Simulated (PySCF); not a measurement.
**CH8NSi2 (SMILES CN([SiH2])[SiH3]) at UTPSSh/aug-cc-pVDZ**

Aim: the vertical ionisation energy of CH8NSi2 at UTPSSh/aug-cc-pVDZ, from 2 runs. 

The calculation is run with PySCF 2.14.0.

### Step 1. The system as given

The species is CH8NSi2 (12 atoms), meant as a doublet with charge 0. SMILES: `CN([SiH2])[SiH3]`. The shape is that of a PBE0-D4/def2-TZVP optimisation. This is one conformer, not always the lowest.

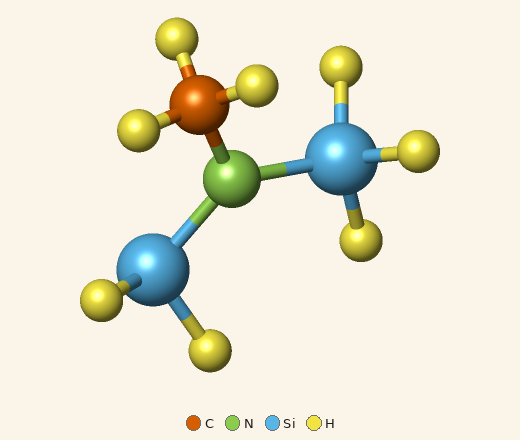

The structure, seen from a chosen angle (carbon orange, nitrogen green, silicon blue, hydrogen yellow).

### Step 2. A single-point energy at UTPSSh/aug-cc-pVDZ

Input file geometry.xyz:

```xyz
12
CH8NSi2
C     -0.523500     1.339500    -0.223600
N     -0.111200    -0.010100     0.150900
Si    -0.711200    -0.678700     1.628500
Si     0.759000    -0.910200    -1.047200
H     -1.338600     1.335100    -0.955900
H     -0.862800     1.896700     0.653300
H      0.316100     1.893400    -0.656900
H     -0.663800     0.395400     2.668900
H      0.167000    -1.823000     2.006100
H     -0.035700    -1.053200    -2.299300
H      2.014300    -0.189800    -1.397400
H      1.067300    -2.250300    -0.493400
```

Input file calc.py:

```python
from pyscf import gto, dft

molecule = gto.Mole()
molecule.atom = 'geometry.xyz'
molecule.basis = 'aug-cc-pvdz'
molecule.max_memory = 1860
molecule.verbose = 4
molecule.spin = 1
molecule.build()

mf = dft.UKS(molecule)
mf.xc = 'tpssh'
mf.conv_tol = 1e-10
mf.grids.level = 3
mf.kernel()
if not mf.converged:
    mf = mf.newton().run(mf.mo_coeff, mf.mo_occ)

etot = mf.e_tot
print('Final energy', etot)
```

On the command line:

```bash
OMP_NUM_THREADS=1 python calc.py
```

Standard output:

```text
PySCF version 2.14.0

[... 109 lines left out ...]
converged SCF energy = -676.68234682453  <S^2> = 0.75304861  2S+1 = 2.0030463
Final energy -676.6823468245304
```

It took 2.3 min on 1 thread of Arm Neoverse V2, shared host; peak memory 1.5 GiB.

### Step 3. The singlet cation

Input file run.py:

```python
from pyscf import gto, dft

mol = gto.Mole()
mol.atom = '''
C   -0.523500   1.339500  -0.223600
N   -0.111200  -0.010100   0.150900
Si  -0.711200  -0.678700   1.628500
Si   0.759000  -0.910200  -1.047200
H   -1.338600   1.335100  -0.955900
H   -0.862800   1.896700   0.653300
H    0.316100   1.893400  -0.656900
H   -0.663800   0.395400   2.668900
H    0.167000  -1.823000   2.006100
H   -0.035700  -1.053200  -2.299300
H    2.014300  -0.189800  -1.397400
H    1.067300  -2.250300  -0.493400
'''
mol.charge = 1
mol.verbose = 3
mol.spin = 0
mol.max_memory = 1860
mol.basis = 'aug-cc-pvdz'
mol.build()

mf = dft.RKS(mol, xc='tpssh')
mf.grids.level = 3
mf.conv_tol = 1e-10
mf.kernel()
if not mf.converged:
    mf = mf.newton().run(mf.mo_coeff, mf.mo_occ)

etot = mf.e_tot
print('E(%s) = %.9f' % ('TPSSH', etot))
```

On the command line:

```bash
OMP_NUM_THREADS=1 python run.py
```

Standard output:

```text
converged SCF energy = -676.413858607497
E(TPSSH) = -676.413858607
```

Wall time 71 s (1 thread of Arm Neoverse V2, shared host); peak memory 1.5 GiB.

### Step 4. What came out

At UTPSSh/aug-cc-pVDZ:

| quantity | value |
| --- | --- |
| doublet CH8NSi2: total energy | -676.68235 Eh |
| doublet CH8NSi2: dipole moment | 1.20 D |
| doublet CH8NSi2: HOMO energy (highest over α and β) | -4.85 eV |
| doublet CH8NSi2: LUMO energy (lowest over α and β) | -2.43 eV |
| doublet CH8NSi2: ⟨S²⟩ | 0.753 |
| singlet cation: total energy | -676.41386 Eh |
| singlet cation: HOMO energy | -12.73 eV |
| singlet cation: LUMO energy | -9.60 eV |
| singlet cation: HOMO–LUMO gap | 3.12 eV |
| vertical ionisation energy (to the singlet cation) | 7.306 eV |

**Reading.** The vertical ionisation energy comes to 7.31 eV (705 kJ/mol). Only the singlet of the ionised species was computed; a triplet could lie lower. Mulliken charges (doublet CH8NSi2) run from -0.55 on Si4 to +0.87 on C1; in a basis this large or diffuse they mean little.
